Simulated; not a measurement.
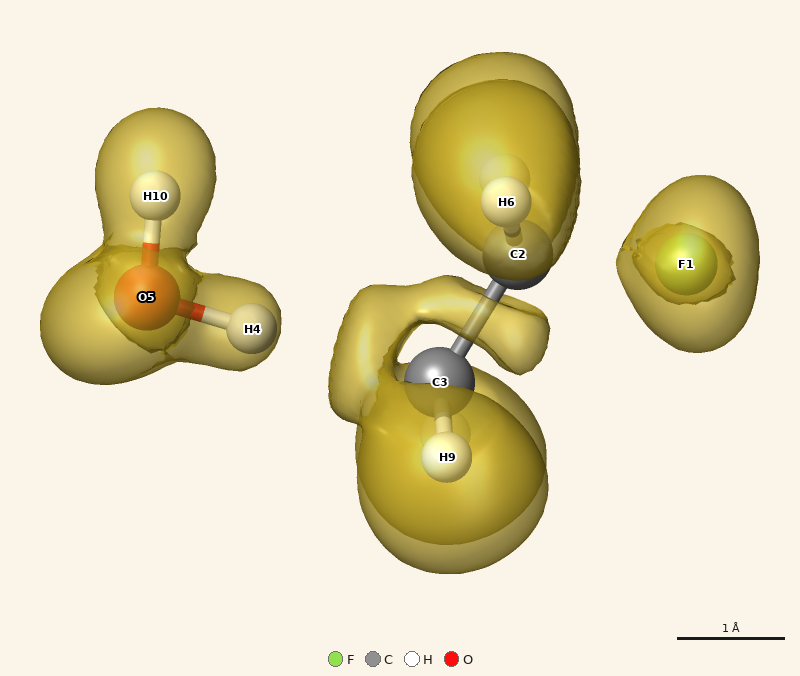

F···C2H4···H2O (charge −1). Isosurface of the ELF at 0.75 (yellow), seen across its widest extent. Only the valence region is drawn (cores and ρ < 0.01 e/Å³ removed).

The product side of a reaction path; geometry: PBE0-D4/def2-TZVPD.

Method: RKS PBE0-D4/def2-TZVPPD.

```yaml
atoms:
  - { symbol: F, position_ang: [-1.2117, -2.2627, -0.5376] }
  - { symbol: C, position_ang: [-0.3276, -1.0504, -0.0131] }
  - { symbol: C, position_ang: [-0.5384, 0.2261, -0.5959] }
  - { symbol: H, position_ang: [0.6461, 1.3461, 0.2626] }
  - { symbol: O, position_ang: [1.3125, 1.9621, 0.7454] }
  - { symbol: H, position_ang: [-0.5877, -1.1200, 1.0462] }
  - { symbol: H, position_ang: [0.6563, -1.4861, -0.2059] }
  - { symbol: H, position_ang: [-0.2372, 0.3339, -1.6402] }
  - { symbol: H, position_ang: [-1.4956, 0.7036, -0.3748] }
  - { symbol: H, position_ang: [1.7832, 1.3472, 1.3132] }
```

Where are the electrons localised?

The surface consists of two regions around hydrogen nuclei, one region wrapped around F (its valence shell), one joined region spread over several atoms (C, H), in which their bonds and any lone pairs are merged and one joined region spread over several atoms (H, O), in which their bonds and any lone pairs are merged. Profiles from the grid: C2···F1 (1.59 Å): the ELF peaks at about 0.80 between the atoms. C–C (1.42 Å): the ELF peaks at about 0.95 between the atoms (localised, covalent bonding).

Timing: the PBE0-D4/def2-TZVPPD run behind this (10 atoms in its input) needed 3.2 s on 4 threads of Arm Neoverse N1. Launch command: `dft run in.yaml --threads 4 --pin off --events-out ev --progress --plain --max-ram 9574MiB`. The host was shared, and the program was a development build.
